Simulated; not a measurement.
# Cl on Ti(0001): change of the work function

Aim: the work function of Ti(0001) at several coverages of Cl (hcp site), and the dipole that each adsorbate carries.

Program: an electronic-structure code. Level of theory: plane-wave DFT, PBE-D3(BJ), built-in PAW, in the first sound run; inputs show where later runs differ. Results are calculated unless marked as measured.

**1. The starting structure**

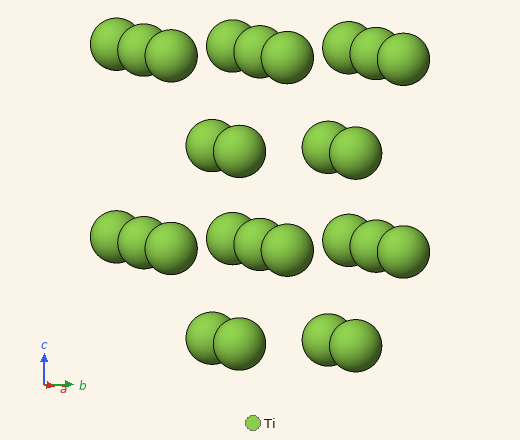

Start, viewed from the side, with the c axis up; titanium green. 2×2×1 cells are drawn. Some periodic images of atoms are drawn too.

The cell holds 4 atoms: 4 Ti. Cell: a = 2.950 Å, b = 2.950 Å, c = 25.027 Å, α = 90.0°, β = 90.0°, γ = 60.0°. Vacuum lies along c.

**2. The clean slab**

The bare slab comes first, as the zero from which every change is counted. The two lowest layers are held at bulk places and the upper ones relax. The dipole correction removes the false field that a one-sided slab makes across the periodic vacuum, so each face gets a flat vacuum level of its own.

input.yaml reads:

```yaml
crystal:
  lattice:
    - [2.95, 0.0, 0.0]
    - [1.475, 2.5547749412, 0.0]
    - [0.0, 0.0, 25.0269]
  atoms:
    - { symbol: Ti, position: [0.6666666667, 0.6666666667, 0.3596130564] }
    - { symbol: Ti, position: [0.0, 0.0, 0.4532043521] }
    - { symbol: Ti, position: [0.6666666667, 0.6666666667, 0.5467956479] }
    - { symbol: Ti, position: [0.0, 0.0, 0.6403869436] }
kpoints:
  mp_grid: { grid: [12, 12, 1] }
hamiltonian:
  xc: pbe
  dispersion: d3bj
scf:
  occupations: { method: fermi_dirac, width: 0.1 }
  convergence: { dr2_threshold: 1.0e-08 }
efield:
  axis: 3
  dipole_correction: true
  ramp_position: 0.97
  ramp_width: 0.06
relax:
  f_tol: 0.02
  max_steps: 60
  constraints: [{ sites: [0, 1] }]
output:
  write_potential: true
  write_density: true
  volumetric_format: npy
```

Run with:

```bash
dft run input.yaml --threads 4 --pin off --max-ram 12288MiB --backend cpu --events-out ev --progress --plain --runs-dir out
```

Numbers of over 12 decimals in the logs are rounded to 6 here.

What it wrote:

```text
Engine: dft, aarch64-unknown-linux-gnu
Pseudopotentials: kind: paw
Pseudopotential: Ti, paw, valence charge 12, recommended cutoff 420 eV (normal), Ti.paw
Functional definition: PBE
  parameter kappa = 0.804
  parameter beta = 0.066725
  exchange = pbe_x(kappa = kappa, mu = beta*pi^2/3)
  correlation = pbe_c(beta = beta)
Crystal: 4 atoms, lattice volume = 188.617 Å³
Basis set: ecut = 420 eV, 3611 PW (Γ), exchange–correlation on 40×40×360 points (8 copies of the dense FFT grid, shifted against one another)
Bands: 29, of which v1, the nominal top of the filled ones, is band 24 counted from 1 (23 counted from 0)
Symmetry: 6 space group operations
k-points: 19 of 144 (time reversal used)
Non-local potential: Ti, projectors of the file, l = 0: 3, l = 1: 2, l = 2: 3, l = 3: 1
PAW form: soft (Blöchl's): semilocal exchange-correlation on the pseudo side does not see the compensation charge
PAW one-centre angular grid: Ti, 590 points (default); XC on 64 Gauss nodes
Initial density: superposition of atomic densities (neutral atoms: chi_scale 0, normalization atom), corrected by the library's trained network
Initial wavefunctions: pseudopotential atomic-orbital guess
Functional: x = pbe(κ = 0.804, μ = 0.219515), c = pbe(β = 0.066725)
SCF iter   1: F=—  HF=-9998.586394 eV  |F-HF|=—  |Δ(HF+E_count)|=         —  Δρ=6.22e-3  dr2=3.89e-1  ethr=1.77e-3  p=0.000 e·Å  D=5.72e-14 V/Å  ΔV_dip=-0.00 eV  dr2_dipole=9.47e-6  V_vac-E_F(+/−)=4.09/4.09 eV  ⟨swp⟩=7.0  Hψ=5629  notcnv=0
efield: sawtooth ramp at fractional position 0.9700 (set: `efield.ramp_position`, or a place that a band, a saddle search or an elastic batch's reference lends), width 0.0600; the density the first Hamiltonian is built on has a dipole p = 0.000 e·Å; the dipole correction subtracts the counter field D = 5.72e-14 V/Å, which shifts the + side's vacuum level by -0.00 eV against the − side's; the planar-averaged density in the ramp window peaks in size at 3.0e-5 e/Å³
automatic band count: the SCF goes on with 34 bands, as 29 were too few: the levels above may hold too much charge
preconditioner: auto → LDOS  [metal: Δε(μ)=0.033 eV  Ē_g=2.762 eV  σ=0.100 eV  W_gap=0.08  n_scr=16 (ndim 8)  ℏωp=10.8 eV  f_vac=0.550  D(μ)=8.41/eV (n_scr^D=88)  β→1.0]
SCF iter   2: F=—  HF=-9998.579217 eV  |F-HF|=—  |Δ(HF+E_count)|=   7.18e-3  Δρ=2.07e-3  dr2=1.66e-2  ethr=8.11e-4  p=-0.000 e·Å  D=-3.83e-5 V/Å  ΔV_dip=0.00 eV  dr2_dipole=2.48e-6  V_vac-E_F(+/−)=4.36/4.36 eV  ⟨swp⟩=1.9  Hψ=850  notcnv=0
SCF iter   3: F=—  HF=-9998.578975 eV  |F-HF|=—  |Δ(HF+E_count)|=   2.43e-4  Δρ=7.15e-4  dr2=2.59e-3  ethr=3.45e-5  p=-0.000 e·Å  D=-4.47e-5 V/Å  ΔV_dip=0.00 eV  dr2_dipole=9.85e-8  V_vac-E_F(+/−)=4.36/4.36 eV  ⟨swp⟩=2.1  Hψ=828  notcnv=0
SCF iter   4: F=—  HF=-9998.578848 eV  |F-HF|=—  |Δ(HF+E_count)|=   1.27e-4  Δρ=1.83e-4  dr2=7.43e-5  ethr=5.40e-6  p=-0.000 e·Å  D=-7.22e-6 V/Å  ΔV_dip=0.00 eV  dr2_dipole=6.13e-7  V_vac-E_F(+/−)=4.39/4.39 eV  ⟨swp⟩=2.0  Hψ=788  notcnv=0
SCF iter   5: F=—  HF=-9998.578945 eV  |F-HF|=—  |Δ(HF+E_count)|=   9.74e-5  Δρ=1.05e-4  dr2=4.27e-5  ethr=1.55e-7  p=-0.000 e·Å  D=-6.02e-6 V/Å  ΔV_dip=0.00 eV  dr2_dipole=2.14e-9  V_vac-E_F(+/−)=4.40/4.40 eV  ⟨swp⟩=3.4  Hψ=1271  notcnv=0
SCF iter   6: F=—  HF=-9998.578950 eV  |F-HF|=—  |Δ(HF+E_count)|=   5.17e-6  Δρ=3.45e-5  dr2=6.91e-6  ethr=8.90e-8  p=0.000 e·Å  D=5.34e-6 V/Å  ΔV_dip=-0.00 eV  dr2_dipole=4.49e-12  V_vac-E_F(+/−)=4.41/4.41 eV  ⟨swp⟩=2.2  Hψ=859  notcnv=0
SCF iter   7: F=—  HF=-9998.578977 eV  |F-HF|=—  |Δ(HF+E_count)|=   2.63e-5  Δρ=9.73e-6  dr2=2.31e-7  ethr=1.44e-8  p=0.000 e·Å  D=4.34e-6 V/Å  ΔV_dip=-0.00 eV  dr2_dipole=2.61e-10  V_vac-E_F(+/−)=4.41/4.41 eV  ⟨swp⟩=1.5  Hψ=670  notcnv=0
SCF iter   8: F=—  HF=-9998.578977 eV  |F-HF|=—  |Δ(HF+E_count)|=   3.11e-7  Δρ=4.96e-6  dr2=7.05e-8  ethr=4.82e-10  p=0.000 e·Å  D=3.41e-6 V/Å  ΔV_dip=-0.00 eV  dr2_dipole=1.15e-11  V_vac-E_F(+/−)=4.41/4.41 eV  ⟨swp⟩=3.0  Hψ=1249  notcnv=0
SCF iter   9: F=-9998.578977 eV  HF=-9998.578977 eV  |F-HF|=4.66e-9  |Δ(HF+E_count)|=   1.10e-8  Δρ=1.31e-6  dr2=3.16e-9  ethr=2.08e-11  p=0.000 e·Å  D=1.86e-6 V/Å  ΔV_dip=-0.00 eV  dr2_dipole=2.64e-11  V_vac-E_F(+/−)=4.41/4.41 eV  ⟨swp⟩=7.9  Hψ=4145  notcnv=0
SCF 1 converged in 9 iterations: F = -9998.578977 eV  dr2 = 3.16e-9
  greatest PAW one-centre occupation: 0.999 electrons in one spin orbital (limit 2), on the Ti atom at site 2 (counted from 0), in its partial waves of l = 0
relax step   1: F+E_penalty+E_count = -9998.57897697 eV  Δ(F+E_penalty+E_count) = +0.000e0 eV  max|allowed force component| = 6.814e-1 eV/Å  Δτ_max = 0.0000 Å  (9 SCF iters, accepted)
Bands: 34, of which v1, the nominal top of the filled ones, is band 24 counted from 1 (23 counted from 0)
Initial density: handed on by an earlier stage of this run
Initial wavefunctions: those handed on with the density
SCF iter   1: F=—  HF=-9998.787482 eV  |F-HF|=—  |Δ(HF+E_count)|=         —  Δρ=1.45e-2  dr2=2.62e0  ethr=3.10e-3  p=0.000 e·Å  D=9.06e-7 V/Å  ΔV_dip=-0.00 eV  dr2_dipole=2.88e-2  V_vac-E_F(+/−)=4.44/4.44 eV  ⟨swp⟩=4.6  Hψ=1845  notcnv=0
efield: sawtooth ramp at fractional position 0.9700 (set: `efield.ramp_position`, or a place that a band, a saddle search or an elastic batch's reference lends), width 0.0600; the density the first Hamiltonian is built on has a dipole p = 0.000 e·Å; the dipole correction subtracts the counter field D = 9.06e-7 V/Å, which shifts the + side's vacuum level by -0.00 eV against the − side's; the planar-averaged density in the ramp window peaks in size at 8.1e-6 e/Å³
preconditioner: auto → LDOS  [metal: Δε(μ)=0.010 eV  Ē_g=2.864 eV  σ=0.100 eV  W_gap=0.03  n_scr=16 (ndim 8)  ℏωp=10.8 eV  f_vac=0.560  D(μ)=7.44/eV (n_scr^D=74)  β→1.0]
SCF iter   2: F=—  HF=-9998.683115 eV  |F-HF|=—  |Δ(HF+E_count)|=   1.04e-1  Δρ=6.75e-3  dr2=4.78e-1  ethr=3.10e-3  p=0.017 e·Å  D=1.59e-2 V/Å  ΔV_dip=-0.40 eV  dr2_dipole=8.62e-2  V_vac-E_F(+/−)=4.03/4.43 eV  ⟨swp⟩=2.1  Hψ=1080  notcnv=0
SCF iter   3: F=—  HF=-9998.656149 eV  |F-HF|=—  |Δ(HF+E_count)|=   2.70e-2  Δρ=1.96e-3  dr2=3.94e-2  ethr=9.96e-4  p=0.007 e·Å  D=6.29e-3 V/Å  ΔV_dip=-0.16 eV  dr2_dipole=6.14e-3  V_vac-E_F(+/−)=4.27/4.43 eV  ⟨swp⟩=2.2  Hψ=994  notcnv=0
SCF iter   4: F=—  HF=-9998.653360 eV  |F-HF|=—  |Δ(HF+E_count)|=   2.79e-3  Δρ=8.66e-4  dr2=5.03e-3  ethr=8.21e-5  p=0.006 e·Å  D=5.90e-3 V/Å  ΔV_dip=-0.15 eV  dr2_dipole=1.59e-3  V_vac-E_F(+/−)=4.28/4.43 eV  ⟨swp⟩=2.1  Hψ=896  notcnv=0
[...]
SCF iter   4: F=—  HF=-9998.656088 eV  |F-HF|=—  |Δ(HF+E_count)|=   5.71e-4  Δρ=2.56e-4  dr2=2.76e-4  ethr=1.15e-5  p=0.003 e·Å  D=3.26e-3 V/Å  ΔV_dip=-0.08 eV  dr2_dipole=8.81e-6  V_vac-E_F(+/−)=4.34/4.42 eV  ⟨swp⟩=2.0  Hψ=864  notcnv=0
SCF iter   5: F=—  HF=-9998.656083 eV  |F-HF|=—  |Δ(HF+E_count)|=   5.68e-6  Δρ=7.64e-5  dr2=7.08e-5  ethr=5.75e-7  p=0.003 e·Å  D=2.70e-3 V/Å  ΔV_dip=-0.07 eV  dr2_dipole=1.11e-6  V_vac-E_F(+/−)=4.36/4.42 eV  ⟨swp⟩=2.7  Hψ=1025  notcnv=0
SCF iter   6: F=—  HF=-9998.656110 eV  |F-HF|=—  |Δ(HF+E_count)|=   2.78e-5  Δρ=3.09e-5  dr2=1.11e-5  ethr=1.48e-7  p=0.003 e·Å  D=2.40e-3 V/Å  ΔV_dip=-0.06 eV  dr2_dipole=5.41e-7  V_vac-E_F(+/−)=4.36/4.42 eV  ⟨swp⟩=1.5  Hψ=693  notcnv=0
SCF iter   7: F=—  HF=-9998.656121 eV  |F-HF|=—  |Δ(HF+E_count)|=   1.09e-5  Δρ=1.39e-5  dr2=6.97e-7  ethr=2.32e-8  p=0.002 e·Å  D=2.05e-3 V/Å  ΔV_dip=-0.05 eV  dr2_dipole=1.16e-7  V_vac-E_F(+/−)=4.37/4.42 eV  ⟨swp⟩=2.1  Hψ=766  notcnv=0
SCF iter   8: F=—  HF=-9998.656149 eV  |F-HF|=—  |Δ(HF+E_count)|=   2.81e-5  Δρ=6.02e-6  dr2=2.40e-7  ethr=1.45e-9  p=0.002 e·Å  D=1.98e-3 V/Å  ΔV_dip=-0.05 eV  dr2_dipole=3.81e-8  V_vac-E_F(+/−)=4.38/4.43 eV  ⟨swp⟩=2.3  Hψ=939  notcnv=0
SCF iter   9: F=-9998.656149 eV  HF=-9998.656149 eV  |F-HF|=1.55e-9  |Δ(HF+E_count)|=   4.75e-8  Δρ=1.70e-6  dr2=8.32e-9  ethr=2.08e-11  p=0.002 e·Å  D=1.96e-3 V/Å  ΔV_dip=-0.05 eV  dr2_dipole=7.41e-11  V_vac-E_F(+/−)=4.38/4.43 eV  ⟨swp⟩=8.6  Hψ=4426  notcnv=0
SCF 3 converged in 9 iterations: F = -9998.656149 eV  dr2 = 8.32e-9
relax step   3: F+E_penalty+E_count = -9998.65614931 eV  Δ(F+E_penalty+E_count) = -2.819e-3 eV  max|allowed force component| = 1.135e-1 eV/Å  Δτ_max = 0.0779 Å  (9 SCF iters, accepted)
iter 1 solved again at ethr=1.09e-3 eV; its pass at ethr=3.10e-3 eV (dr2=5.24e-1 eV) is discarded
SCF iter   1: F=—  HF=-9998.666924 eV  |F-HF|=—  |Δ(HF+E_count)|=         —  Δρ=4.91e-3  dr2=5.65e-1  ethr=1.09e-3  p=0.002 e·Å  D=1.96e-3 V/Å  ΔV_dip=-0.05 eV  dr2_dipole=1.20e-1  V_vac-E_F(+/−)=4.37/4.42 eV  ⟨swp⟩=1.0  Hψ=2036  notcnv=0
efield: sawtooth ramp at fractional position 0.9700 (set: `efield.ramp_position`, or a place that a band, a saddle search or an elastic batch's reference lends), width 0.0600; the density the first Hamiltonian is built on has a dipole p = 0.002 e·Å; the dipole correction subtracts the counter field D = 1.96e-3 V/Å, which shifts the + side's vacuum level by -0.05 eV against the − side's; the planar-averaged density in the ramp window peaks in size at 6.2e-6 e/Å³
preconditioner: auto → LDOS  [metal: Δε(μ)=0.012 eV  Ē_g=2.823 eV  σ=0.100 eV  W_gap=0.03  n_scr=16 (ndim 8)  ℏωp=10.8 eV  f_vac=0.556  D(μ)=7.77/eV (n_scr^D=74)  β→1.0]
SCF iter   2: F=—  HF=-9998.658124 eV  |F-HF|=—  |Δ(HF+E_count)|=   8.80e-3  Δρ=1.39e-3  dr2=1.46e-2  ethr=1.09e-3  p=0.001 e·Å  D=6.24e-4 V/Å  ΔV_dip=-0.02 eV  dr2_dipole=1.11e-4  V_vac-E_F(+/−)=4.41/4.43 eV  ⟨swp⟩=1.1  Hψ=648  notcnv=0
SCF iter   3: F=—  HF=-9998.657901 eV  |F-HF|=—  |Δ(HF+E_count)|=   2.23e-4  Δρ=5.50e-4  dr2=1.97e-3  ethr=3.04e-5  p=0.002 e·Å  D=1.47e-3 V/Å  ΔV_dip=-0.04 eV  dr2_dipole=1.61e-4  V_vac-E_F(+/−)=4.39/4.43 eV  ⟨swp⟩=1.9  Hψ=701  notcnv=0
SCF iter   4: F=—  HF=-9998.657793 eV  |F-HF|=—  |Δ(HF+E_count)|=   1.08e-4  Δρ=6.83e-5  dr2=3.21e-5  ethr=4.10e-6  p=0.002 e·Å  D=1.66e-3 V/Å  ΔV_dip=-0.04 eV  dr2_dipole=1.88e-6  V_vac-E_F(+/−)=4.39/4.43 eV  ⟨swp⟩=2.0  Hψ=830  notcnv=0
SCF iter   5: F=—  HF=-9998.657832 eV  |F-HF|=—  |Δ(HF+E_count)|=   3.88e-5  Δρ=4.06e-5  dr2=1.88e-5  ethr=6.68e-8  p=0.002 e·Å  D=1.88e-3 V/Å  ΔV_dip=-0.05 eV  dr2_dipole=3.13e-6  V_vac-E_F(+/−)=4.38/4.43 eV  ⟨swp⟩=2.1  Hψ=849  notcnv=0
SCF iter   6: F=—  HF=-9998.657836 eV  |F-HF|=—  |Δ(HF+E_count)|=   3.53e-6  Δρ=1.19e-5  dr2=7.59e-7  ethr=3.92e-8  p=0.002 e·Å  D=2.04e-3 V/Å  ΔV_dip=-0.05 eV  dr2_dipole=9.39e-10  V_vac-E_F(+/−)=4.38/4.43 eV  ⟨swp⟩=1.5  Hψ=662  notcnv=0
SCF iter   7: F=—  HF=-9998.657863 eV  |F-HF|=—  |Δ(HF+E_count)|=   2.72e-5  Δρ=5.68e-6  dr2=1.71e-7  ethr=1.58e-9  p=0.002 e·Å  D=2.15e-3 V/Å  ΔV_dip=-0.05 eV  dr2_dipole=2.15e-8  V_vac-E_F(+/−)=4.37/4.43 eV  ⟨swp⟩=2.7  Hψ=1136  notcnv=0
SCF iter   8: F=—  HF=-9998.657863 eV  |F-HF|=—  |Δ(HF+E_count)|=   4.55e-8  Δρ=1.91e-6  dr2=1.25e-8  ethr=3.55e-10  p=0.002 e·Å  D=2.18e-3 V/Å  ΔV_dip=-0.05 eV  dr2_dipole=1.58e-9  V_vac-E_F(+/−)=4.37/4.43 eV  ⟨swp⟩=2.4  Hψ=947  notcnv=0
SCF iter   9: F=-9998.657863 eV  HF=-9998.657863 eV  |F-HF|=2.08e-9  |Δ(HF+E_count)|=   2.73e-8  Δρ=6.60e-7  dr2=1.10e-9  ethr=2.08e-11  p=0.002 e·Å  D=2.18e-3 V/Å  ΔV_dip=-0.05 eV  dr2_dipole=2.07e-10  V_vac-E_F(+/−)=4.37/4.43 eV  ⟨swp⟩=9.5  Hψ=3771  notcnv=0
SCF 4 converged in 9 iterations: F = -9998.657863 eV  dr2 = 1.10e-9
relax step   4: F+E_penalty+E_count = -9998.65786282 eV  Δ(F+E_penalty+E_count) = -1.714e-3 eV  max|allowed force component| = 9.638e-3 eV/Å  Δτ_max = 0.0314 Å  (9 SCF iters, accepted)
NSCF: frozen V_eff on 19 k-points
the band table was solved once a step of the walk had ended and its energy, with any forces and stress, was formed, with the checks that follow a solve (2983 applications of the Hamiltonian). They found nothing against the state; the energy, forces and stress were not computed again (output.eigenvalues in the input reference)
SCF converged after 9 iterations
Free energy (F): -9998.657863 eV
Harris-Foulkes:  -9998.657863 eV  (|F-HF|=2.08e-9)
Internal energy: -9998.406226 eV  (E = F + TS)
E sigma→0 (E₀):  -9998.532044 eV
Entropy (-TS):   -0.251637 eV (-62.909 meV/atom)
Fermi energy:    2.280494 eV
Dipole field:    D = 0.002202 V/Å  (p = 0.002296 e·Å, saw-weighted, corrected)
Work function:   Φ+ = 4.3712 eV   Φ− = 4.4263 eV
Levels:          The Fermi level and band energies are counted from a zero that moves with the ramp; work functions are not
--- Per-component energies (eV) ---
  E_band       = -1160.527553
  E_kinetic    = 1086.970002
  E_local      = -51046.526574  (includes V_loc(G=0)·N_el)
  E_nonlocal   = 34.385341
  E_hartree    = 24966.786366
  E_xc         = -387.372098
  E_vxc        = -484.356563  (∫ρ·V_xc dr)
  E_paw        = -4190.971909  (= ΣΔE_a)
  E_vpaw       = -684.578984  (= ΣTr[D̂ρ^β])
  E_aug_tail   = 0.000483  (compensation charges beyond the density's cutoff)
  E_efield     = 0.000003  (sawtooth field / dipole correction)
  E_vefield    = 0.005984  (∫n·V_field dr)
  E_ewald      = 19540.113533
  E_disp       = -1.791373  (pairwise vdW)
  E_smearing   = -0.251637  (= −TS)
  E_closure    = 0.000000  (closes the sum)
  Σ components = -9998.657863   (vs F -9998.657863, Δ=0.00e0)
--- Forces (eV/Å), atoms counted from 1 ---
  atom   1  Ti    -0.00000000     0.00000000     0.71875865
  atom   2  Ti     0.00000000    -0.00000000    -0.72236428
  atom   3  Ti    -0.00000000     0.00000000     0.00963822
  atom   4  Ti     0.00000000    -0.00000000    -0.00602733
  max |Σ_I F_I| component: 5.26e-6 eV/Å
--- Band table (eV; the first three rows and the last of 19) ---
  k-point 0: bands = [... 20 lower, 2.0853, 2.2747, 2.7122, 2.8980, 2.8980, 2.9526, 2.9657, 2.9657, ... 6 higher]
  k-point 1: bands = [... 20 lower, 2.0229, 2.2416, 2.5812, 2.6306, 2.8274, 2.9209, 2.9983, 3.0729, ... 6 higher]
  k-point 2: bands = [... 20 lower, 1.7690, 2.0066, 2.1513, 2.4342, 2.5522, 2.7232, 3.0206, 3.2054, ... 6 higher]
  k-point 18: bands = [... 20 lower, 1.0607, 1.5047, 1.5925, 2.2342, 2.2463, 2.3743, 2.4127, 2.5678, ... 6 higher]
--- Relaxed structure (4 steps of the walk, 4 accepted, 0 SCFs on fresh bases) ---
  F+E_penalty+E_count = -9998.65786282 eV   max|allowed force component| = 9.638e-3 eV/Å
  atoms:
    - { symbol: Ti, position: [0.666667, 0.666667, 0.3596130564] }
    - { symbol: Ti, position: [0.0, 0.0, 0.4532043521] }
    - { symbol: Ti, position: [0.666667, 0.666667, 0.546256] }
    - { symbol: Ti, position: [0, 0, 0.631887] }
```

Run time: 12 s. Hardware: 4 threads of Arm Neoverse V1, shared host; peak memory 0.51 GiB.

The steps of the relaxation:

| step | energy less that of the first step (eV) | largest force component (eV/Å) |
| --- | --- | --- |
| 1 | 0.0000 | 0.6814 |
| 2 | -0.0744 | 0.2495 |
| 3 | -0.0772 | 0.1135 |
| 4 | -0.0789 | 0.0096 |

The run keeps the 6 symmetry operations that it works with, so distortions that break them were not tested.

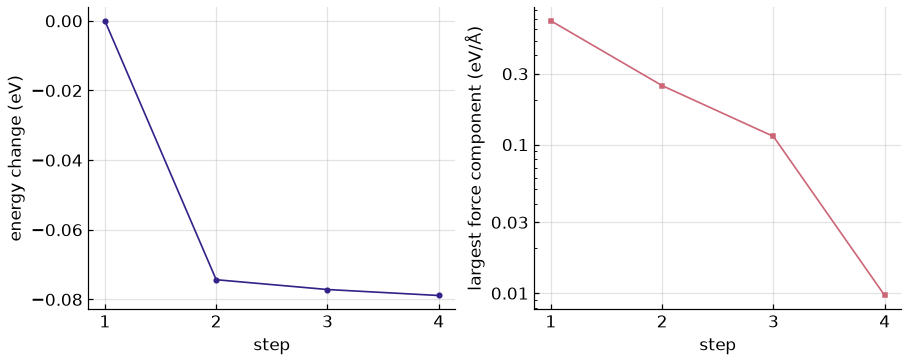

Energy and largest force along the relaxation.

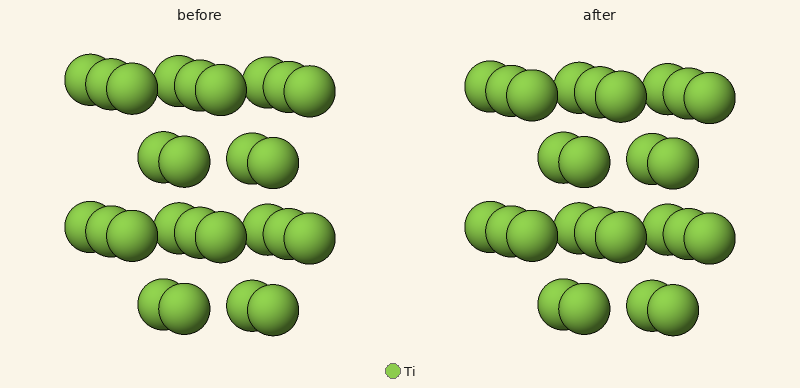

The structure before and after the relaxation, drawn at the same scale.

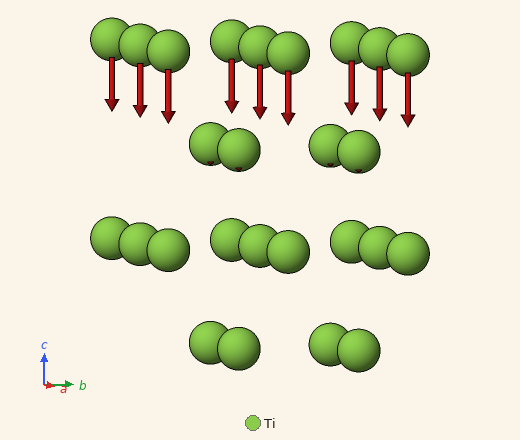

Displacements in the relaxation, exaggerated; the longest in the cell stands for 0.21 Å. 2×2×1 cells are drawn. Some periodic images of atoms are drawn too.

The atoms that moved most (Å):

| atom | dx | dy | dz | length |
| --- | --- | --- | --- | --- |
| Ti4 | 0.000 | 0.000 | -0.213 | 0.213 |
| Ti3 | 0.000 | 0.000 | -0.014 | 0.014 |

Numbers from this step:

* energy at zero smearing: -9998.5320 eV
* work function, upper face: 4.371 eV
* work function, lower face: 4.426 eV
* dipole along the normal: 0.002296 e·Å
* step between the vacuum levels: -0.05512 eV

Running mean over 2.342 Å of the planar mean; the ramp of the sawtooth is left out. The electron's electrostatic potential energy less the Fermi level by z:

| z (Å) | electron's electrostatic potential energy less the Fermi level (eV) |
| --- | --- |
| 4 | 4.42 |
| 6 | 4.24 |
| 8 | -3.12 |
| 10 | -6.60 |
| 12 | -6.72 |
| 14 | -7.12 |
| 16 | -6.68 |
| 18 | 3.33 |
| 20 | 4.36 |

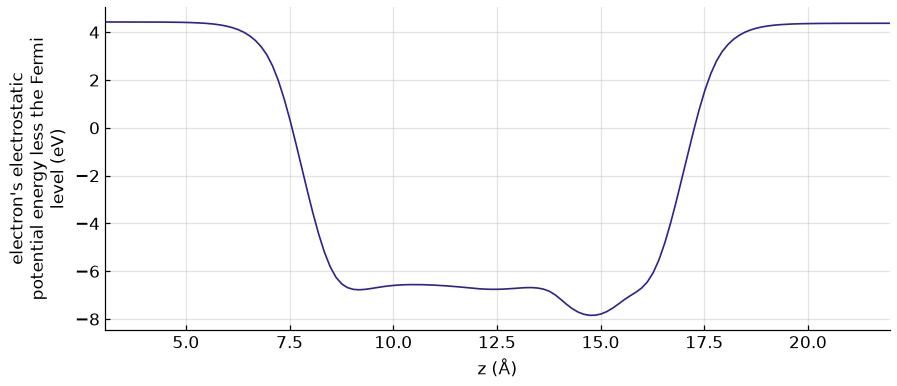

Electron's electrostatic potential energy less the Fermi level against z.

The relaxation took 4 steps and lowered the energy by 0.079 eV; the largest force on the free atoms ends at 0.0096 eV/Å.

The work function of the upper face is 4.37 eV.

(Continued in part 2 of 5.)

[Logs are printed without paths, hosts, clocks, repeated set-up lines and the standing remarks that a program may print on its own settings, such as how far it seeks lower states.]

[Hosts, paths, dates, database ids (printed as entryN), source tags and the programs' standing remarks are cut or masked in the printed files.]

[Maps of the electrostatic potential energy from the program leave out the sawtooth potential of an applied field or a dipole correction, so their vacuum need not be flat; planar profiles and work functions include it.]
